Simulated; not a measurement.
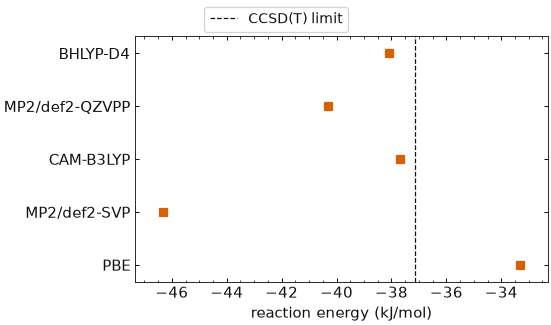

Electronic reaction energy of InGeH₄F ([F][InH][GeH3]) + H₂S (S) → InH₂SF ([F][InH][SH]) + GeH₄ ([GeH4]) (SMILES in brackets) at several levels (functionals in def2-TZVPP unless a basis is named), isolated molecules at PBE0-D4 triple-zeta geometries, minima by their frequencies, no zero-point or thermal terms. The line is frozen-core CCSD(T) at the basis limit (MP2 extrapolated from triple and quadruple zeta, plus CCSD(T) less MP2 in a smaller set). No dispersion term is added to CAM-B3LYP and PBE. The distance of MP2/def2-QZVPP and MP2/def2-SVP to the limit includes basis error. Core potentials past Kr.

Question: Which level comes closest to the line (CCSD(T) limit), and which misses most?

Answer: Closest CAM-B3LYP (−37.7 kJ/mol), against −37.1 kJ/mol; farthest MP2/def2-SVP (−46.3 kJ/mol).

Question: Give the values.

Answer:
| level | kJ/mol | less CCSD(T) limit |
| --- | --- | --- |
| BHLYP-D4 | −38.1 | −0.9 |
| MP2/def2-QZVPP | −40.3 | −3.2 |
| CAM-B3LYP | −37.7 | −0.5 |
| MP2/def2-SVP | −46.3 | −9.2 |
| PBE | −33.3 | 3.8 |
| CCSD(T) limit | −37.1 | 0.0 |

Known limits of this run: no scalar relativity up to krypton; outer-core shells are correlated without core-valence functions, which makes the correlated values less sure; spin-orbit coupling is left out, and with In it can shift these values.
